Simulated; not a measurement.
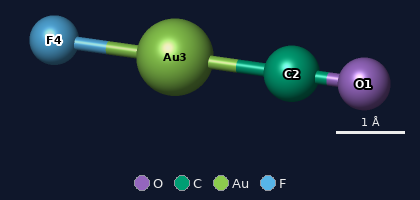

*The input geometry (ball-and-stick view, seen at a tilt; atoms are numbered from 1 in the order of the input). Sticks mark near contacts.*

Bond lengths as drawn: Au–C 1.86 Å, Au–F 1.92 Å and C–O 1.15 Å.

# Geometry relaxation, with input and output: CAuFO

The run: geometry relaxation of CAuFO, SMILES [O+]#[C][Au-][F]. Method and program: RKS PBE-D4/def2-SVP.

Figures and captions count atoms from 1; the log counts them from 0 in places.

The program's output:
```
The last accepted step is kept in [file] (removed where the run ends without a failure and the disk answers)
Engine: dft, x86_64-unknown-linux-gnu
Functional definition: PBE
  parameter kappa = 0.804
  parameter beta = 0.06672455060314922
  exchange = pbe_x(kappa = kappa, mu = beta*pi^2/3)
  correlation = pbe_c(beta = beta)
769 factors; their error is unknown
mean field evaluation 1: about -9481.8591 eV, gradient 4.9e1 eV
mean field evaluation 2: about -9420.5873 eV, gradient 1.9e2 eV
mean field evaluation 4: about -9483.9196 eV, gradient 3.2e1 eV
mean field evaluation 8: about -9486.0486 eV, gradient 1.2e-1 eV
mean field evaluation 16: about -9486.0249 eV, gradient 2.6e-4 eV
mean field -9486.02492183 eV, -348.6049860187 hartree, gradient 3.1e-5 eV, S^2 0.000000; 0 other end points of the search recorded, 0 dependent functions left out
the calculation of the forces begins
reference -9486.02495802 eV, -348.6049873485 hartree; 21, 21 occupied and 53, 53 virtual orbitals, 769 factors
relax step   1: F+E_penalty+E_count = -9486.09872469 eV  Δ(F+E_penalty+E_count) = +0.000e0 eV  max|allowed force component| = 8.309e-3 eV/Å  Δτ_max = 0.0000 Å  (29 SCF iters, accepted)
these checks for a lower state are left out or cut short: starts, cluster_reference, orbital_swaps, neighbouring_geometries, increment
769 factors; their error is unknown
mean field -9486.02492247 eV, -348.6049860421 hartree, gradient 1.4e-5 eV, S^2 0.000000; 0 other end points of the search recorded, 0 dependent functions left out
the calculation of the forces begins
reference -9486.02495866 eV, -348.6049873719 hartree; 21, 21 occupied and 53, 53 virtual orbitals, 769 factors
relax step   2: F+E_penalty+E_count = -9486.09872502 eV  Δ(F+E_penalty+E_count) = -3.269e-7 eV  max|allowed force component| = 1.509e-3 eV/Å  Δτ_max = 0.0000 Å  (19 SCF iters, accepted)
769 factors; their error is unknown
mean field evaluation 32: about -9486.0389 eV, gradient 2.3e0 eV
mean field -9486.02492247 eV, -348.6049860421 hartree, gradient 1.5e-5 eV, S^2 0.000000; 1 other end points of the search recorded, 0 dependent functions left out
the calculation of the forces begins
reference -9486.02495866 eV, -348.6049873719 hartree; 21, 21 occupied and 53, 53 virtual orbitals, 769 factors
Total energy: -9486.09876121 eV, -348.6076995657 hartree
Atom 0 at    -0.000000    -0.000000    -2.272531 Å, force    -0.000000    -0.000000     0.000496 eV/Å
Atom 1 at     0.000000     0.000000    -1.121456 Å, force    -0.000000     0.000000    -0.001509 eV/Å
Atom 2 at     0.000000     0.000000     0.736554 Å, force     0.000000     0.000000     0.001172 eV/Å
Atom 3 at    -0.000000    -0.000000     2.657433 Å, force    -0.000000    -0.000000    -0.000160 eV/Å
Dipole moment:    -0.000000    -0.000000    -0.657997 e Å
```

Trajectory as extended XYZ (Å, eV, eV/Å), 2 frames, from step=1 to step=2:
```
4
Properties=species:S:1:pos:R:3:forces:R:3 step=1 energy=-9486.09872
O     0.0000    0.0000   -2.2725    0.0000   0.0000   0.0056
C     0.0000    0.0000   -1.1214    0.0000   0.0000  -0.0083
Au    0.0000    0.0000    0.7365    0.0000   0.0000   0.0041
F     0.0000    0.0000    2.6574    0.0000   0.0000  -0.0014
4
Properties=species:S:1:pos:R:3:forces:R:3 step=2 energy=-9486.09872
O     0.0000    0.0000   -2.2725    0.0000   0.0000   0.0005
C     0.0000    0.0000   -1.1215    0.0000   0.0000  -0.0015
Au    0.0000    0.0000    0.7366    0.0000   0.0000   0.0012
F     0.0000    0.0000    2.6574    0.0000   0.0000  -0.0002
```

The run was set up as follows.

The input:
```yaml
crystal:
  periodic: [false, false, false]
  atoms:
    - { symbol: O, position_ang: [0.0, 0.0, -2.27254197] }
    - { symbol: C, position_ang: [0.0, 0.0, -1.12141829] }
    - { symbol: Au, position_ang: [0.0, 0.0, 0.73651578] }
    - { symbol: F, position_ang: [0.0, 0.0, 2.65744448] }
basis:
  gaussian: { orbitals: def2-SVP }
hamiltonian:
  xc: pbe
  dispersion: d4
relax:
  f_tol: 0.002
  max_steps: 150
```

Command:
```bash
dft run input.yaml --threads 2 --pin off --max-ram 5120MiB --backend cpu --events-out ev --progress --plain --runs-dir out
```

Summary:

| quantity | value |
| --- | --- |
| outcome | converged |
| total energy | −9486.0988 eV |
| mean-field energy | −9486.0250 eV |
| SCF solution under orbital rotations | stable |
| largest force (length of the vector) at the end | 0.002 eV/Å |
| hardware | 2 threads of Intel Xeon (Sapphire Rapids), 64 GiB of memory available, shared host |
| wall time | 2.1 s (CPU time 3.7 s) |
| peak memory | 0.15 GiB |
